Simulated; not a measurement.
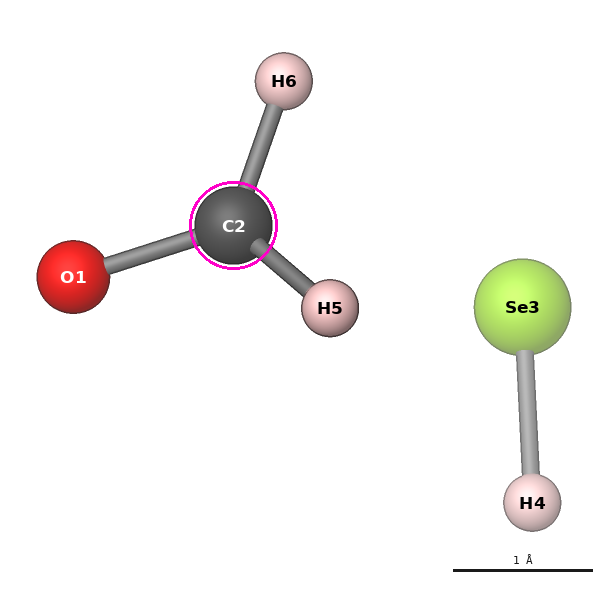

Orthographic view. Atoms fade into the background with distance from the viewer. The species has charge −1 and is a spin singlet. The computed structure is the end point of a PBE-D4/def2-SVPD optimisation. No frequency run is at hand to confirm it as a minimum.

Q: Which atoms are bonded to the circled atom?

A: The circled atom is C2; it is bonded to O1, H5, H6.

Q: Which atom is farthest from the viewer?

A: Se3, 1.3 Å behind the mean position.

Q: Which atom is nearest the viewer?

A: H5, 1.2 Å in front of the mean position.

The run behind this (6 atoms in its input) took 25 s of wall time on 2 threads of Arm Neoverse V1. The host was shared, and the program was a development build.
